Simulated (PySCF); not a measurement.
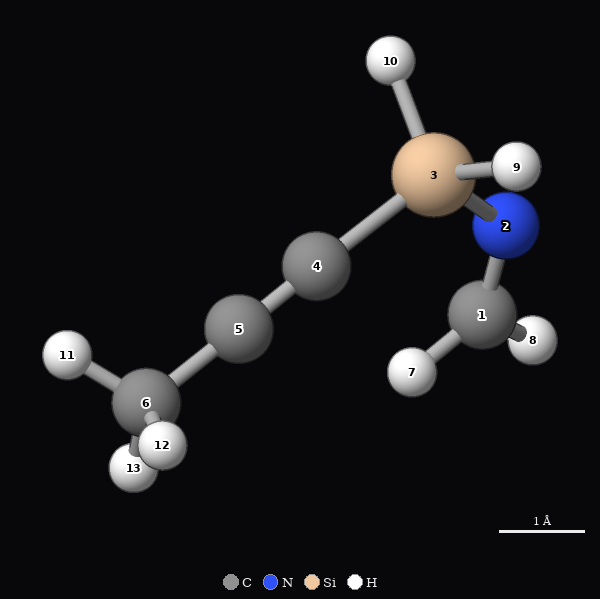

Fig. 1: The structure (ball-and-stick view, seen at a tilt; atoms are numbered from 1 in the order of the input).

**NMR shielding calculation of C4H7NSi**

The run: NMR shielding calculation of C4H7NSi. Method and program: GIAO PBE0/def2-TZVP NMR shielding, non-relativistic, gas phase (PySCF 2.14.0).

The geometry comes from this level: PBE0-D3(BJ)/def2-SVP. Figures and captions count atoms from 1; the log counts them from 0 in places.

**Output**
```
coarse grid: 11376 points
cycle   1  E = -500.4781920644  dE =  4.936e-01  |g| = 5.027e-01  |ddm| = 3.028e+00
cycle   2  E = -500.4036902243  dE =  7.450e-02  |g| = 7.556e-01  |ddm| = 1.212e+00
cycle   3  E = -500.5319444510  dE = -1.283e-01  |g| = 1.754e-01  |ddm| = 7.809e-01
cycle   4  E = -500.5389410450  dE = -6.997e-03  |g| = 4.719e-02  |ddm| = 1.410e-01
cycle   5  E = -500.5393029684  dE = -3.619e-04  |g| = 3.152e-02  |ddm| = 4.457e-02
cycle   6  E = -500.5395327026  dE = -2.297e-04  |g| = 4.062e-03  |ddm| = 2.187e-02
cycle   7  E = -500.5395368086  dE = -4.106e-06  |g| = 1.008e-03  |ddm| = 6.065e-03
final grid: 105360 points
cycle   8  E = -500.5278095770  dE = -3.524e-05  |g| = 6.055e-03  |ddm| = 9.186e-02
cycle   9  E = -500.5278079016  dE =  1.675e-06  |g| = 6.505e-03  |ddm| = 1.215e-02
cycle  10  E = -500.5278179992  dE = -1.010e-05  |g| = 1.266e-03  |ddm| = 6.679e-03
cycle  11  E = -500.5278183463  dE = -3.471e-07  |g| = 4.068e-04  |ddm| = 1.110e-03
cycle  12  E = -500.5278183822  dE = -3.582e-08  |g| = 1.405e-04  |ddm| = 3.284e-04
cycle  13  E = -500.5278183863  dE = -4.108e-09  |g| = 4.458e-05  |ddm| = 1.361e-04
cycle  14  E = -500.5278183867  dE = -4.733e-10  |g| = 1.316e-05  |ddm| = 3.793e-05
```

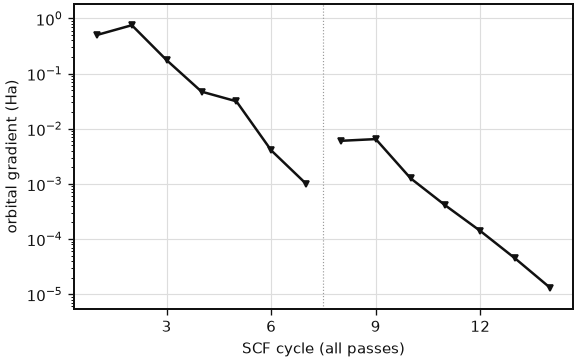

Fig. 2: Convergence of the self-consistent field: orbital gradient against the SCF cycle. The dotted line marks the change from a coarse to the final integration grid. The first 7 cycles use a coarse grid, the final grid takes over at cycle 8, and the field converges after 14 cycles in all.

```
converged SCF energy = -500.5278183867

GIAO shielding tensors (ppm)
atom      isotropic    diamagn.    paramagn.     s11        s22        s33       span
  0 C        9.984     258.012    -248.028    -89.580    -11.665    131.198    220.778
  1 N     -140.413     315.198    -455.611   -521.243   -179.704    279.709    800.951
  2 Si     388.129     874.326    -486.197    350.067    384.908    429.413     79.346
  3 C      107.806     262.645    -154.839     24.801     29.937    268.681    243.880
  4 C       71.419     269.939    -198.520    -25.568    -17.722    257.547    283.115
  5 C      181.294     238.887     -57.593    172.527    172.778    198.578     26.051
  6 H       22.537      34.133     -11.596     21.562     21.571     24.477      2.914
  7 H       22.726      27.950      -5.224     22.176     22.512     23.491      1.316
  8 H       26.142      28.945      -2.803     23.334     25.011     30.081      6.747
  9 H       26.132      28.812      -2.680     23.319     25.013     30.064      6.746
 10 H       29.541      28.357       1.184     24.920     27.806     35.895     10.976
 11 H       29.546      28.408       1.137     24.968     27.786     35.883     10.915
 12 H       29.538      28.692       0.846     24.720     28.096     35.799     11.079
```

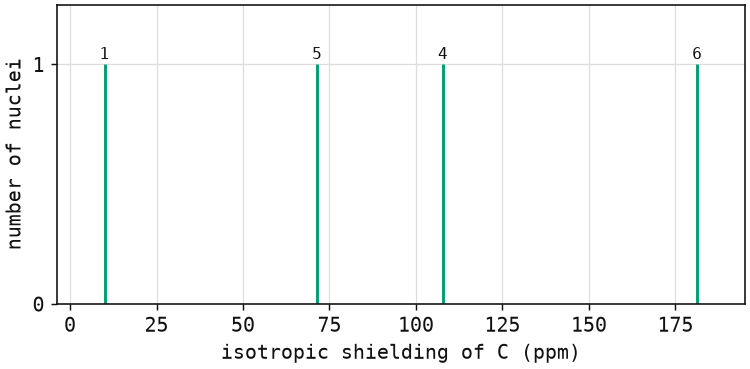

Fig. 3: Isotropic shieldings of the carbon nuclei in this fixed geometry, labelled by atom number; shielding grows to the right, so chemical shift grows to the left. The least shielded is C1 (10.0 ppm), the most shielded C6 (181.3 ppm).

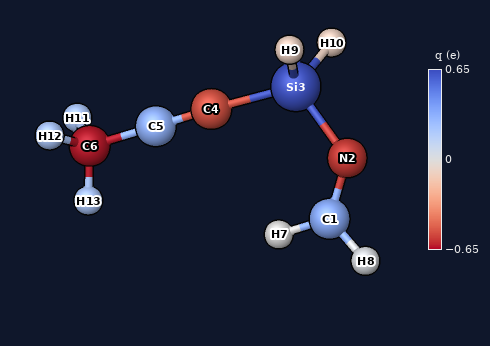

Fig. 4: ESP-fitted charges, as the colour of each atom (ball-and-stick view, seen at a tilt; atoms are numbered from 1 in the order of the input). By element: C −0.62 to +0.33, N −0.57, Si +0.62 and H −0.09 to +0.21 e.

This output came from the following input.

**The input**
```
{"job": {"kind": "nmr", "xc": "PBE0", "basis": "def2-TZVP", "pop": true}, "charge": 0, "multiplicity": 1}
C     -2.394090    -0.501525    -0.839589
N     -2.558950     0.404893     0.022525
Si    -1.281808     1.136294     0.978956
C      0.369399     0.436329     0.602089
C      1.447278    -0.064934     0.325819
C      2.736023    -0.650355     0.008218
H     -1.409267    -0.948711    -1.096835
H     -3.259734    -0.904817    -1.398298
H     -1.290274     2.597652     0.691942
H     -1.611435     0.907197     2.413113
H      3.250476    -0.987596     0.921568
H      3.386656     0.078921    -0.499128
H      2.620969    -1.521225    -0.655683
```

The first line tells a small driver script what to run in PySCF; the rest is the geometry in Å.

Launch command:
```bash
OMP_NUM_THREADS=1 python <driver script> task.json out
```

**Summary**

```json
{"quantity": "outcome", "value": "converged"}
{"quantity": "total energy", "value": "−500.527818 hartree"}
{"quantity": "HOMO", "value": "−7.10 eV"}
{"quantity": "LUMO", "value": "−0.83 eV"}
{"quantity": "dipole moment", "value": "3.07 D"}
{"quantity": "isotropic shielding, C", "value": "10.0 to 181.3 ppm"}
{"quantity": "isotropic shielding, N", "value": "−140.4 ppm"}
{"quantity": "isotropic shielding, Si", "value": "388.1 ppm"}
{"quantity": "isotropic shielding, H", "value": "22.5 to 29.5 ppm"}
{"quantity": "hardware", "value": "1 CPU thread, shared host"}
{"quantity": "wall time", "value": "51 s"}
{"quantity": "peak memory", "value": "0.95 GiB"}
```

Hardware: one thread of Intel Xeon Platinum 8259CL. The machine was shared with other jobs.
